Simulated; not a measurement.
# Cr2Ga: what the fields show

```
Cr Ga
1.0
     6.01152    0.00000    0.00000
     0.00000    6.01152    0.00000
     0.00000    0.00000    6.01152
Cr Ga
8 4
Direct
  0.25000 0.25000 0.25000
  0.75000 0.75000 0.25000
  0.75000 0.25000 0.75000
  0.25000 0.75000 0.75000
  0.75000 0.25000 0.25000
  0.25000 0.75000 0.25000
  0.25000 0.25000 0.75000
  0.75000 0.75000 0.75000
  0.00000 0.00000 0.00000
  0.50000 0.50000 0.00000
  0.50000 0.00000 0.50000
  0.00000 0.50000 0.50000
```

Space group Fm-3m; started from the fluorite_225 prototype, which need not be the ambient phase; the SCF solution may not be the lowest one; the program warned that another magnetic order may lie lower; spin-polarised.

These are results of DFT PBE, scalar-relativistic, plane waves, PAW, not measurements.

The density is the valence pseudo-density of a PAW calculation; it isn't the true density close to the nuclei.

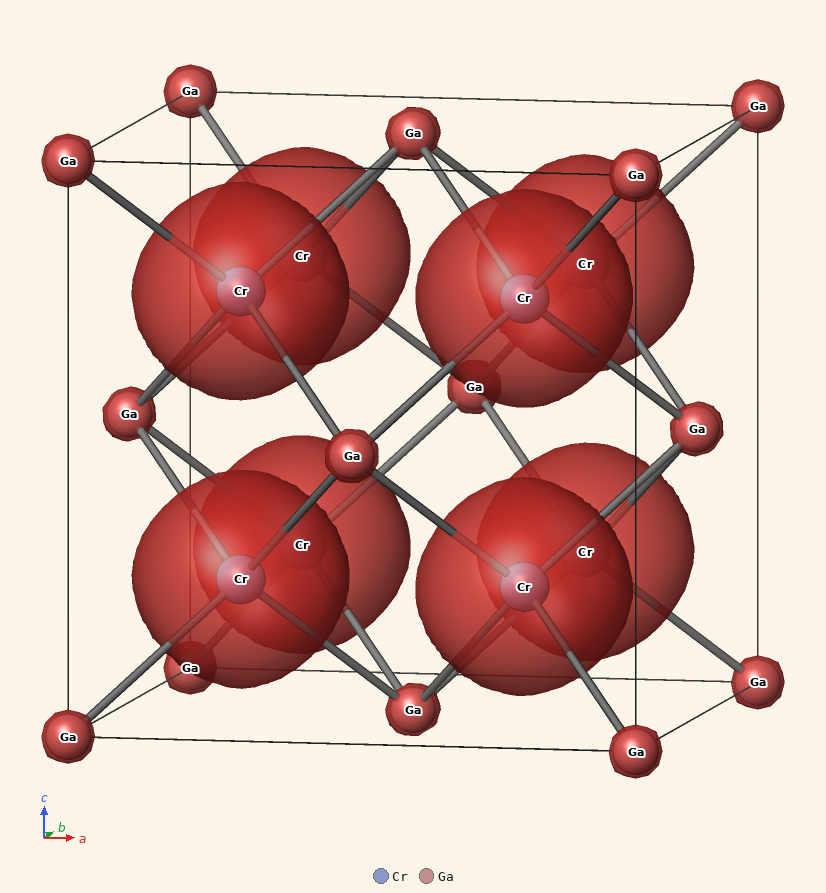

Figure 1. Isosurface of the magnetisation density (up minus down) at +0.1 e/Å³ (red), seen slightly off an axis. Sticks mark near contacts.

### Describe the spin distribution.

The largest spin moments sit on Cr: +3.2 μB (×8) in one cell of 12 atoms, with smaller moments on Ga (up to −0.14 μB): parallel main moments (a ferromagnetic arrangement) in this solution. The cell of the calculation (3 atoms) carries 7.0 μB of net spin moment.

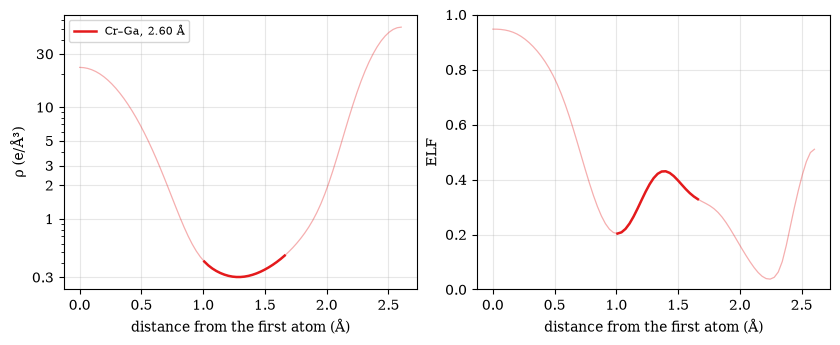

Figure 2. Valence charge density (pseudo) and electron localisation function along straight lines between neighbouring atoms. Thin, pale parts lie inside the atomic spheres.

### What can be read from the curves?

Cr–Ga (2.60 Å): ρ is about 0.3 e/Å³ halfway; the ELF is about 0.40 at the midpoint.

Cost: the PBE cell relaxation behind this (3 atoms in its input) took 5.7 min of wall time on one thread of Intel Xeon Platinum 8259CL (Skylake/Cascade Lake), with a peak memory of 0.59 GiB. Command: `dft run input.yaml --threads 1 --pin off --max-ram 2560MiB --backend cpu --events-out ev --progress --plain --runs-dir out`. The host was shared, and the program was a development build.
